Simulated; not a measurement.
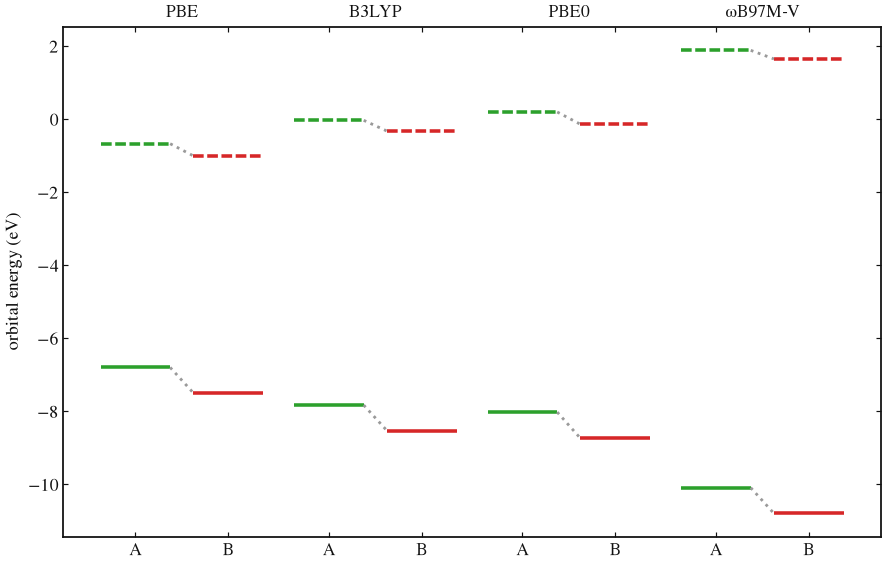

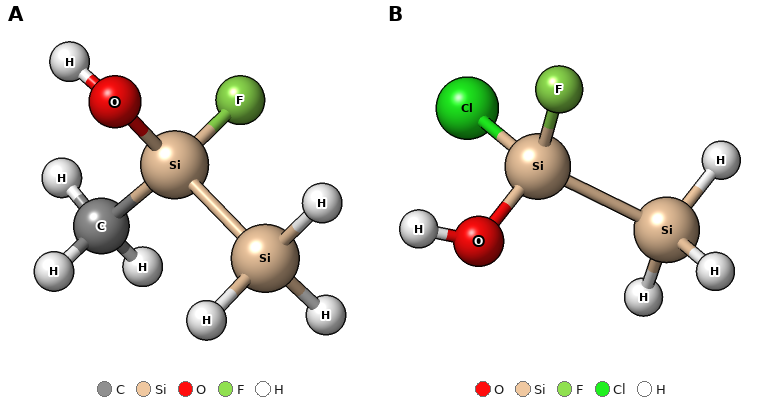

One change: A, CH₇FOSi₂ (SMILES C[Si@](O)(F)[SiH3]), becomes B, Si₂H₄OClF (SMILES O[Si@@](F)([SiH3])Cl). CH₃ on Si is replaced by Cl. HOMO (solid) and LUMO (dashed) computed in def2-TZVPP at PBE0-D4/def2-TZVP geometries, both minima by their frequencies, gas phase. Empty levels above zero depend strongly on the basis.

What does the change do to HOMO and LUMO?

PBE: the HOMO falls by 0.70 eV, the LUMO falls by 0.33 eV, and the separation goes from 6.13 to 6.49 eV. B3LYP: the HOMO falls by 0.70 eV, the LUMO falls by 0.29 eV, and the separation goes from 7.80 to 8.20 eV. PBE0: the HOMO falls by 0.72 eV, the LUMO falls by 0.34 eV, and the separation goes from 8.22 to 8.60 eV. ωB97M-V: the HOMO falls by 0.70 eV, the LUMO falls by 0.24 eV, and the separation goes from 11.98 to 12.45 eV.

Do the functionals agree on the effect?

They agree on the direction for both levels; the HOMO shift lies between −0.72 and −0.70 eV and the LUMO shift between −0.34 and −0.24 eV, while the separations themselves differ by up to 6.0 eV between functionals.
